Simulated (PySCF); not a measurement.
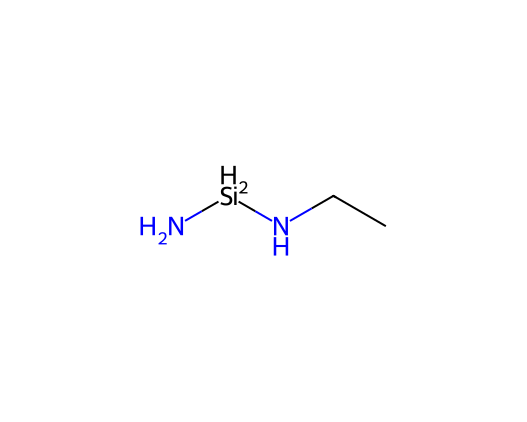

Computed geometry: GFN2-xTB optimisation. No frequency run is at hand to confirm it as a minimum. Level of theory: CAM-B3LYP/def2-SVPD, gas phase (PySCF 2.14.0). Excitations: vertical, linear response.

Estimate the mean static polarisability.

67.7 bohr³.

What is the lowest vertical singlet excitation?

6.22 eV.

Estimate the LUMO energy (Kohn–Sham orbital).

1.25 eV.

Give the HOMO energy (Kohn–Sham orbital) at this level.

−8.09 eV.

The geometry is semi-empirical. Around Si such bond lengths and angles can be off by a tenth of an ångström or more and by several degrees, and values that hang on the shape move with them.

The TDDFT CAM-B3LYP/def2-SVPD run behind this (15 atoms in its input) took 61 s of wall time on one thread of Intel Xeon at 2.5 GHz, with a peak memory of 0.8 GiB. The host was shared with other jobs.
